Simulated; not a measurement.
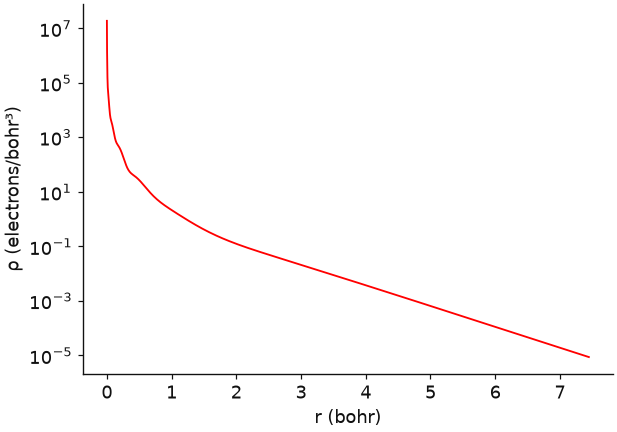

System: the neutral oganesson atom, configuration [Rn] 5f14 6d10 7s2 7p6. The calculation used the in-house radial solver at this level: scalar-relativistic Kohn-Sham, SCAN, spin-polarised, spherical densities, finite nucleus.

The plot shows the electron density ρ(r) on a logarithmic scale.

Describe it and give its main numbers.

The density falls from 1.9×10⁷ electrons/bohr³ at the inner end (r = 0.00043 bohr) to 0.001 at r = 4.76 bohr, a common measure of the size of an atom or ion. The highest occupied orbital, 7p (⟨r⟩ = 2.68 bohr, −7.44 eV), is also the most diffuse and sets the fall-off far out: over the last part drawn ln ρ falls by 1.8 per bohr, against 2√(−2ε) = 1.5 for the pure exponential. The steps in the slope mark the shells; the radial density has its minima at 0.011, 0.051, 0.14 and 0.36 bohr.

Timing: the run behind this needed 0.49 s (wall time) on one thread (processor not recorded).
